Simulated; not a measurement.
# The band structure of 2H-MoS₂ 3 layers, 2H (AA') in an electric field

2H-MoS₂ 3 layers, 2H (AA'); a = 3.151 Å in the plane. A PBE calculation by the program (a plane-wave cutoff of 420 eV and 18 × 18 × 1 k-points). The field stands at right angles to the layer. Each panel has its zero at its own valence-band top.

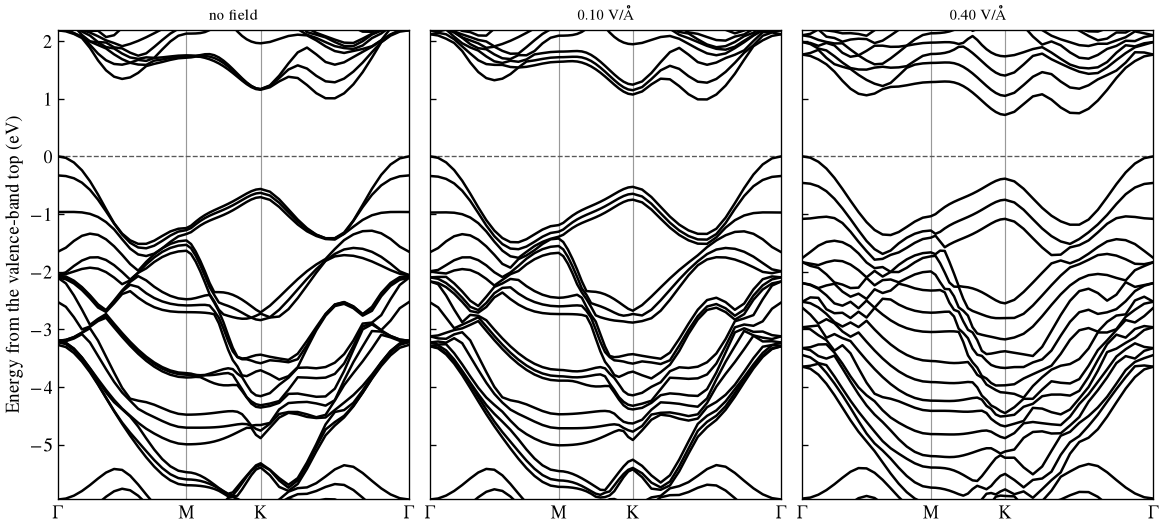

| field | gap on the path (eV) | smallest vertical gap (eV) | valence top | conduction bottom |
| --- | --- | --- | --- | --- |
| no field | 1.01 | 1.72 | Γ | between K and Γ (about 50 % of the way from K) |
| 0.10 V/Å | 0.99 | 1.60 | Γ | between K and Γ (about 50 % of the way from K) |
| 0.40 V/Å | 0.72 | 1.11 | Γ | K |

The gap on this path is largest with no field, 1.01 eV, and smallest with 0.40 V/Å, 0.72 eV. Gaps from PBE tend to fall short of measured ones, often by a third or more. Spin–orbit coupling isn't included.

Wall times of the underlying runs (PBE-D3(BJ), MoS2, 9 atoms, k-mesh 18×18×1, cutoff 420 eV), all on 4 threads of Intel Xeon at 2.70GHz, shared host:

| run | runs | wall time |
| --- | --- | --- |
| SCF, bands and DOS | 1 | 27 s |
| SCF and bands | 2 | 27 s each |
